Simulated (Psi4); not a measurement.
**CO: single-point calculation**

System: CO.
Method: MN15/pcseg-3, RKS (Psi4 1.11).

The geometry comes from this level: PBE0-D4/def2-TZVP.

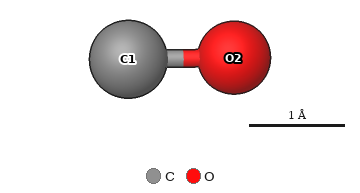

Figure 1. The structure as given in the input (ball-and-stick view, seen on its broad side; atoms are numbered from 1 in the order of the input). Bond lengths as drawn: C–O 1.12 Å.

Key numbers:

```tsv
quantity	value
outcome	converged
total energy	−113.262915 hartree
basis functions	120
HOMO	−11.61 eV
LUMO	0.14 eV
dipole moment	0.05 D
hardware	1 thread of AMD EPYC (Zen 5), 64 GiB of memory available, shared host
wall time	9.6 s
peak memory	0.76 GiB
```

Input file (run.py):
```python
import psi4

psi4.set_memory(1600000000)
psi4.set_num_threads(1)
psi4.core.set_output_file('output.dat', False)

molecule = psi4.geometry("""
0 1
C      0.479900    -0.155100     0.247200
O     -0.479900     0.155100    -0.247200
symmetry c1
""")

psi4.set_options({
    'puream': True,
    'scf_type': 'pk',
    'dft_radial_points': 99,
    'dft_spherical_points': 590,
})

e_tot = psi4.energy('mn15/pcseg-3')
print('E =', round(e_tot, 9))
```

Command:
```bash
python run.py
```

Log:
```
=> Loading Basis Set <=

    Name: PCSEG-3
    Role: ORBITAL
    Keyword: BASIS

         ---------------------------------------------------------
                                   SCF
                              RKS Reference
                        1 Threads,   1525 MiB Core
         ---------------------------------------------------------

  ==> Geometry <==

    Molecular point group: c1
    Full point group: C_inf_v

    Geometry (in Angstrom), charge = 0, multiplicity = 1:

       Center              X                  Y                   Z               Mass
    ------------   -----------------  -----------------  -----------------  -----------------
         C           -0.000000000000    -0.000000000000     0.641815696848    12.000000000000
         O            0.000000000000     0.000000000000    -0.481514815512    15.994914619570

  Running in c1 symmetry.

  Rotational constants: A = ************  B =      1.94849  C =      1.94849 [cm^-1]
  Rotational constants: A = ************  B =  58414.15024  C =  58414.15024 [MHz]
  Nuclear repulsion =   22.611783293223233

  Charge       = 0
  Multiplicity = 1
  Electrons    = 14
  Nalpha       = 7
  Nbeta        = 7

  ==> Algorithm <==

  SCF Algorithm Type is PK.
  DIIS enabled.
  MOM disabled.
  Fractional occupation disabled.
  Guess Type is SAD.
  Energy threshold   = 1.00e-06
  Density threshold  = 1.00e-06
  Integral threshold = 1.00e-12

  ==> Primary Basis <==

  Basis Set: PCSEG-3
    Blend: PCSEG-3
    Number of shells: 32
    Number of basis functions: 120
    Number of Cartesian functions: 152
    Spherical Harmonics?: true
    Max angular momentum: 4

  ==> DFT Potential <==

   => LibXC <=

    Version 7.1.2

   => Composite Functional: MN15 <=

   MN15 Hybrid Meta-GGA Exchange-Correlation Functional

    Deriv               =              1
    GGA                 =           TRUE
    Meta                =           TRUE

    Exchange Hybrid     =           TRUE
    MP2 Hybrid          =          FALSE

   => Exchange Functionals <=

    1.0000   XC_HYB_MGGA_X_MN15

   => Exact (HF) Exchange <=

    0.4400               HF

   => Correlation Functionals <=

    1.0000   XC_MGGA_C_MN15

   => LibXC Density Thresholds  <==

    XC_MGGA_C_MN15:  1.00E-15
    XC_HYB_MGGA_X_MN15:  1.00E-15

   => Molecular Quadrature <=

    Radial Scheme          =       TREUTLER
    Pruning Scheme         =           NONE
    Nuclear Scheme         =       TREUTLER

    Blocking Scheme        =         OCTREE
    BS radius alpha        =              1
    Pruning alpha          =              1
    Radial Points          =             99
    Spherical Points       =            590
    Total Points           =         114802
    Total Blocks           =            937
    Max Points             =            256
    Max Functions          =            120
    Weights Tolerance      =       1.00E-15

  ==> Integral Setup <==

  Using in-core PK algorithm.
   Calculation information:
      Number of atoms:                   2
      Number of AO shells:              32
      Number of primitives:             62
      Number of atomic orbitals:       152
      Number of basis functions:       120

      Integral cutoff                 1.00e-12
      Number of threads:                 1

  Performing in-core PK
  Using 52714860 doubles for integral storage.
  We computed 139122 shell quartets total.
  Whereas there are 139656 unique shell quartets.

  ==> DiskJK: Disk-Based J/K Matrices <==

    J tasked:                  Yes
    K tasked:                  Yes
    wK tasked:                  No
    Memory [MiB]:             1029
    Schwarz Cutoff:          1E-12

  Cached 12.6% of DFT collocation blocks in 0.114 [GiB].

  Minimum eigenvalue in the overlap matrix is 1.0275737573E-04.
  Reciprocal condition number of the overlap matrix is 2.0681792532E-05.
    Using symmetric orthogonalization.

  ==> Pre-Iterations <==

  SCF Guess: Superposition of Atomic Densities via on-the-fly atomic UHF (no occupation information).

   -------------------------
    Irrep   Nso     Nmo
   -------------------------
     A        120     120
   -------------------------
    Total     120     120
   -------------------------

  ==> Iterations <==

                        Total Energy        Delta E     RMS |[F,P]|

   @RKS iter SAD:  -112.66294465649040   -1.12663e+02   0.00000e+00
   @RKS iter   1:  -113.20152012062148   -5.38575e-01   3.77520e-03 ADIIS/DIIS
   @RKS iter   2:  -113.10552673999399    9.59934e-02   5.75380e-03 ADIIS/DIIS
   @RKS iter   3:  -113.25829692249269   -1.52770e-01   8.90086e-04 ADIIS/DIIS
   @RKS iter   4:  -113.26288758063473   -4.59066e-03   7.43274e-05 DIIS
   @RKS iter   5:  -113.26291348060531   -2.59000e-05   1.43865e-05 DIIS
   @RKS iter   6:  -113.26291455777431   -1.07717e-06   1.53393e-06 DIIS
   @RKS iter   7:  -113.26291456981608   -1.20418e-08   1.19646e-07 DIIS
  Energy and wave function converged.

  ==> Post-Iterations <==

   Electrons on quadrature grid:
      Ntotal   =   14.0000000011 ; deviation = 1.094e-09

    Orbital Energies [Eh]
    ---------------------

    Doubly Occupied:

       1A    -18.926862     2A    -10.165612     3A     -1.204167
       4A     -0.623570     5A     -0.528772     6A     -0.528772
       7A     -0.426617

    Virtual:

       8A      0.005019     9A      0.005019    10A      0.119755
      11A      0.133428    12A      0.133428    13A      0.141816
      14A      0.242384    15A      0.270020    16A      0.270020
      17A      0.424498    18A      0.433615    19A      0.433615
      20A      0.498108    21A      0.498108    22A      0.582751
      23A      0.630543    24A      0.630543    25A      0.676062
      26A      0.836923    27A      0.844200    28A      0.844200
      29A      0.933624    30A      0.933624    31A      0.933740
      32A      1.199775    33A      1.199775    34A      1.331700
      35A      1.490487    36A      1.490487    37A      1.589112
      38A      1.637958    39A      1.637958    40A      1.794084
      41A      1.794084    42A      1.841813    43A      2.122542
      44A      2.122542    45A      2.147077    46A      2.244923
      47A      2.244923    48A      2.532389    49A      2.532389
      50A      2.543280    51A      2.543280    52A      2.830145
      53A      3.008847    54A      3.008847    55A      3.096338
      56A      3.151012    57A      3.151012    58A      3.491359
      59A      3.510544    60A      3.510544    61A      3.735499
      62A      3.735499    63A      3.756073    64A      4.048159
      65A      4.048159    66A      4.294058    67A      4.294062
      68A      4.583230    69A      4.803575    70A      4.803575
      71A      5.614166    72A      6.180891    73A      6.180891
      74A      6.239484    75A      6.239484    76A      6.268004
      77A      6.279298    78A      6.279299    79A      6.446419
      80A      6.446419    81A      6.537267    82A      6.537267
      83A      6.545352    84A      6.545352    85A      6.965868
      86A      6.965868    87A      7.044251    88A      7.044251
      89A      7.432419    90A      7.432421    91A      7.577065
      92A      7.774844    93A      7.774844    94A      7.916655
      95A      7.916655    96A      8.396261    97A      8.981127
      98A      9.107110    99A      9.107110   100A      9.143911
     101A      9.143911   102A      9.148622   103A      9.148622
     104A      9.583388   105A      9.583388   106A      9.882510
     107A     10.148440   108A     10.148440   109A     15.769004
     110A     15.769036   111A     16.224999   112A     16.292126
     113A     16.292126   114A     21.049016   115A     21.186077
     116A     21.186082   117A     21.495305   118A     21.495305
     119A     21.960972   120A     41.430927

    Final Occupation by Irrep:
              A
    DOCC [     7 ]
    NA   [     7 ]
    NB   [     7 ]

  @RKS Final Energy:  -113.26291456981608

   => Energetics <=

    Nuclear Repulsion Energy =             22.6117832932232332
    One-Electron Energy =                -198.5973526554026307
    Two-Electron Energy =                  70.6617373100241650
    DFT Exchange-Correlation Energy =      -7.9390825176608324
    Empirical Dispersion Energy =           0.0000000000000000
    VV10 Nonlocal Energy =                  0.0000000000000000
    Total Energy =                       -113.2629145698160755

Computation Completed

Properties will be evaluated at   0.000000,   0.000000,   0.000000 [a0]

Properties computed using the SCF density matrix

 Multipole Moments:

 ------------------------------------------------------------------------------------
     Multipole            Electronic (a.u.)      Nuclear  (a.u.)        Total (a.u.)
 ------------------------------------------------------------------------------------

 L = 1.  Multiply by 2.5417464519 to convert [e a0] to [Debye]
 Dipole X            :          0.0000000            0.0000000            0.0000000
 Dipole Y            :          0.0000000            0.0000000            0.0000000
 Dipole Z            :         -0.0175533           -0.0023137           -0.0198669
 Magnitude           :                                                    0.0198669

 ------------------------------------------------------------------------------------

	total time  =          8 seconds =       0.13 minutes
```

Standard output:
```
E = -113.26291457
```

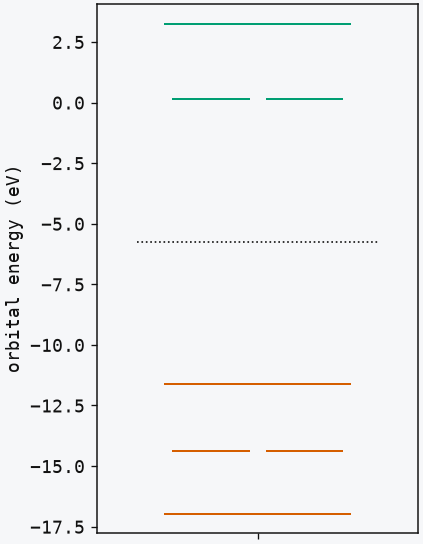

Figure 2. Orbital energies near the frontier; the dotted line parts filled from empty levels, and levels within 0.02 eV of each other stand side by side. Highest filled −11.61 eV, lowest empty 0.14 eV, 11.75 eV apart.
